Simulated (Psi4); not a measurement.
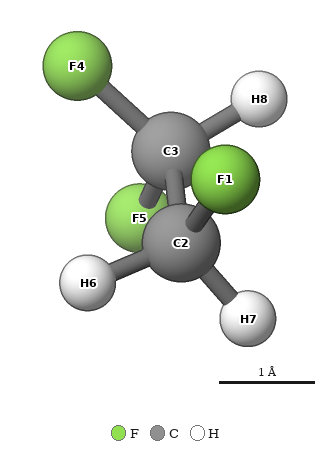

**Figure 1.** The structure (ball-and-stick view, seen at an oblique angle; atoms are numbered from 1 in the order of the input). Bond lengths as drawn: C–C 1.51 Å, C–F 1.35 to 1.37 Å and C–H 1.09 Å.

**C₂H₃F₃: single-point calculation**

C₂H₃F₃, multiplicity 3, computed with HF/3-21G, UHF (Psi4 1.11).

The run did not end well. The geometry is that of the parent species in another charge or spin state. The geometry comes from this level: PBE0-D4/def2-TZVP.

## Input (input.inp)
```
memory 1600 mb

molecule {
  0 3
  F     -1.142800    -0.681000     1.163100
  C     -0.188200     0.195100     0.711800
  C      0.172900    -0.152400    -0.711300
  F      0.824200    -1.335800    -0.756500
  F      1.011700     0.803600    -1.182200
  H      0.701700     0.118900     1.342500
  H     -0.588500     1.211500     0.747300
  H     -0.698800    -0.217000    -1.370500
  units angstrom
  symmetry c1
}

set {
  basis 3-21G
  reference uhf
  puream true
  e_convergence 1e-09
  d_convergence 1e-06
  scf_type pk
  maxiter 100
  soscf true
  soscf_start_convergence 0.001
}

energy_value, wavefunction = energy("scf", return_wfn=True)
oeprop(wavefunction, "DIPOLE", "MAYER_INDICES", "WIBERG_LOWDIN_INDICES")
```

Hardware: 1 thread of Intel Xeon @ 2.90GHz (Ice Lake), 16 GiB of memory available, shared host.

Launch command:
```bash
psi4 -i input.inp -o input.out -n 1
```

## Output
```
Psi4 1.11 release

   => Loading Basis Set <=

    Name: 3-21G
    Role: ORBITAL
    Keyword: BASIS

         ---------------------------------------------------------
                                   SCF
                              UHF Reference
                        1 Threads,   1525 MiB Core
         ---------------------------------------------------------

  ==> Geometry <==

    Molecular point group: c1
    Full point group: C1

    Geometry (in Angstrom), charge = 0, multiplicity = 3:

       Center              X                  Y                   Z               Mass
    ------------   -----------------  -----------------  -----------------  -----------------
         F           -1.290314936165    -0.426123951512     1.329779983346    18.998403162730
         C           -0.335714936165     0.449976048488     0.878479983346    12.000000000000
         C            0.025385063835     0.102476048488    -0.544620016654    12.000000000000
         F            0.676685063835    -1.080923951512    -0.589820016654    18.998403162730
         F            0.864185063835     1.058476048488    -1.015520016654    18.998403162730
         H            0.554185063835     0.373776048488     1.509179983346     1.007825032230
         H           -0.736014936165     1.466376048488     0.913979983346     1.007825032230
         H           -0.846314936165     0.037876048488    -1.203820016654     1.007825032230

  Running in c1 symmetry.

  Rotational constants: A =      0.30543  B =      0.12178  C =      0.09401 [cm^-1]
  Rotational constants: A =   9156.49358  B =   3650.86436  C =   2818.35726 [MHz]
  Nuclear repulsion =  191.359785586364609

  Charge       = 0
  Multiplicity = 3
  Electrons    = 42
  Nalpha       = 22
  Nbeta        = 20

  ==> Algorithm <==

  SCF Algorithm Type is PK.
  DIIS enabled.
  MOM disabled.
  Fractional occupation disabled.
  Guess Type is SAD.
  Energy threshold   = 1.00e-09
  Density threshold  = 1.00e-06
  Integral threshold = 1.00e-12

  ==> Primary Basis <==

  Basis Set: 3-21G
    Blend: 3-21G
    Number of shells: 31
    Number of basis functions: 51
    Number of Cartesian functions: 51
    Spherical Harmonics?: true
    Max angular momentum: 1

  ==> Integral Setup <==

  Using in-core PK algorithm.
   Calculation information:
      Number of atoms:                   8
      Number of AO shells:              31
      Number of primitives:             54
      Number of atomic orbitals:        51
      Number of basis functions:        51

      Integral cutoff                 1.00e-12
      Number of threads:                 1

  Performing in-core PK
  Using 1759602 doubles for integral storage.
  We computed 103827 shell quartets total.
  Whereas there are 123256 unique shell quartets.

  ==> DiskJK: Disk-Based J/K Matrices <==

    J tasked:                  Yes
    K tasked:                  Yes
    wK tasked:                  No
    Memory [MiB]:             1144
    Schwarz Cutoff:          1E-12

  Minimum eigenvalue in the overlap matrix is 1.3500707573E-02.
  Reciprocal condition number of the overlap matrix is 3.4171615594E-03.
    Using symmetric orthogonalization.

  ==> Pre-Iterations <==

  SCF Guess: Superposition of Atomic Densities via on-the-fly atomic UHF (no occupation information).

   -------------------------
    Irrep   Nso     Nmo
   -------------------------
     A         51      51
   -------------------------
    Total      51      51
   -------------------------

  ==> Iterations <==

                        Total Energy        Delta E     RMS |[F,P]|

   @UHF iter SAD:  -372.92364392128388   -3.72924e+02   0.00000e+00
   @UHF iter   1:  -373.22705760642532   -3.03414e-01   8.43012e-03 ADIIS/DIIS
   @UHF iter   2:  -373.29561679415326   -6.85592e-02   5.86210e-03 ADIIS/DIIS
   @UHF iter   3:  -373.32532156837379   -2.97048e-02   9.82877e-04 ADIIS/DIIS
   @UHF iter   4:  -373.32907808601277   -3.75652e-03   6.00706e-04 SOSCF, nmicro=5
Did not take a SOSCF step, using normal convergence methods
   @UHF iter   5:  -371.36153226260615    1.96755e+00   3.59900e-02 ADIIS/DIIS
   @UHF iter   6:  -373.32897934210200   -1.96745e+00   5.91852e-04 ADIIS/DIIS
   @UHF iter   7:  -373.33119451185343   -2.21517e-03   4.22416e-04 SOSCF, nmicro=5
   @UHF iter   8:  -373.24105352589856    9.01410e-02   4.82955e-03 SOSCF, nmicro=5
   @UHF iter   9:  -373.31398644972921   -7.29329e-02   1.97194e-03 ADIIS/DIIS
   @UHF iter  10:  -373.33061682567291   -1.66304e-02   4.02901e-04 ADIIS/DIIS
   @UHF iter  11:  -373.33222425935134   -1.60743e-03   3.35832e-04 SOSCF, nmicro=5
   @UHF iter  12:  -373.28524368819200    4.69806e-02   3.04773e-03 SOSCF, nmicro=5
   @UHF iter  13:  -373.32122731704260   -3.59836e-02   8.30560e-04 ADIIS/DIIS
   @UHF iter  14:  -373.33145912015175   -1.02318e-02   2.97591e-04 SOSCF, nmicro=5
[... 76 lines of further cycles ...]
   @UHF iter  91:  -373.31532735924480    3.14021e-02   2.27854e-03 SOSCF, nmicro=5
   @UHF iter  92:  -373.33037115317399   -1.50438e-02   4.33680e-04 ADIIS/DIIS
   @UHF iter  93:  -373.33623052292302   -5.85937e-03   9.13552e-04 SOSCF, nmicro=5
   @UHF iter  94:  -373.32596106249684    1.02695e-02   9.99501e-04 SOSCF, nmicro=5
   @UHF iter  95:  -373.33313933869670   -7.17828e-03   4.83921e-04 SOSCF, nmicro=5
   @UHF iter  96:  -373.21799538620610    1.15144e-01   5.55125e-03 SOSCF, nmicro=5
   @UHF iter  97:  -373.31210679239337   -9.41114e-02   2.31060e-03 ADIIS/DIIS
   @UHF iter  98:  -373.33922469837137   -2.71179e-02   8.59339e-04 ADIIS/DIIS
   @UHF iter  99:  -373.35104706212132   -1.18224e-02   9.60433e-04 SOSCF, nmicro=5
   @UHF iter 100:  -373.22263110643991    1.28416e-01   6.78886e-03 SOSCF, nmicro=5

PsiException: Could not converge SCF iterations in 100 iterations.

  Failed to converge.

psi4.driver.p4util.exceptions.SCFConvergenceError: Could not converge SCF iterations in 100 iterations.

Printing out the relevant lines from the Psithon --> Python processed input file:
    core.set_global_option("D_CONVERGENCE", 1e-06)
    core.set_global_option("SCF_TYPE", "pk")
    core.set_global_option("MAXITER", 100)
    core.set_global_option("SOSCF", "true")
    core.set_global_option("SOSCF_START_CONVERGENCE", 0.001)
--> energy_value, wavefunction = energy("scf", return_wfn=True)
    oeprop(wavefunction, "DIPOLE", "MAYER_INDICES", "WIBERG_LOWDIN_INDICES")

!-------------------------------------------------------!
!                                                       !
!  Could not converge SCF iterations in 100 iterations. !
!                                                       !
!-------------------------------------------------------!

    Psi4 run time: 0:00:06.70
```

## Outcome

- outcome: not converged
- wall time: 7.8 s
- peak memory: 0.19 GiB

## Diagnosis

The run did not converge: “Could not converge SCF iterations in 100 iterations.” Its last values are not results.
